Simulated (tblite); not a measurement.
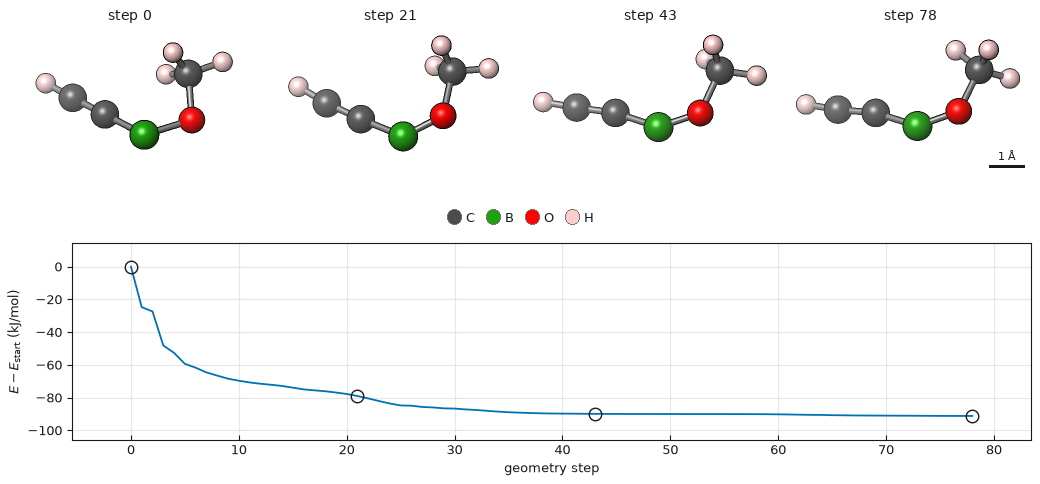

Frames of a relaxation of C$_{3}$H$_{4}$BO (multiplicity 2), marked on the history of the run. The picture is a ball-and-stick view, seen at a tilt.

These are results of tblite, GFN2-xTB geometry optimisation, gas phase, not measurements. 

> Describe the path.

The atom that moves furthest after the best rigid fit is an H atom (1.07 Å). By element the largest moves are H 1.07 Å, C 0.57 Å, O 0.49 Å, B 0.48 Å. Among the contacts that change: B–O 1.484 → 1.304 Å, B–C 1.524 → 1.466 Å, C–H 1.127 → 1.092 Å, C–C 1.237 → 1.220 Å. Among the angles between lasting bonds that change: B–O–C 105.3° → 127.6°, C–B–O 119.7° → 141.0°, C–C–B 179.5° → 168.0°. Groups turn about C–O by about 55°, B–O by about 30°. The energy falls by 91.2 kJ/mol in 78 geometry steps. The run took 0.18 s on 1 thread of Arm Neoverse V2, with other jobs on the host. From step 0 to 21: an H atom moves most (0.36 Å), energy −79.0 kJ/mol. From step 21 to 43: an H atom moves most (0.65 Å), energy −10.9 kJ/mol. From step 43 to 78: H atoms move most (0.49 Å), energy −1.29 kJ/mol.

```tsv
step	E − E(0), kJ/mol
0	0.00
1	-24.72
2	-27.38
3	-48.14
4	-52.67
5	-59.37
6	-61.72
7	-64.60
8	-66.55
9	-68.42
10	-69.68
14	-72.85
17	-75.55
21	-78.98
24	-83.59
28	-86.00
31	-87.17
35	-88.91
39	-89.69
42	-89.86
46	-89.98
49	-90.02
53	-90.03
57	-90.06
60	-90.20
64	-90.55
67	-90.87
71	-91.01
74	-91.10
78	-91.18
```
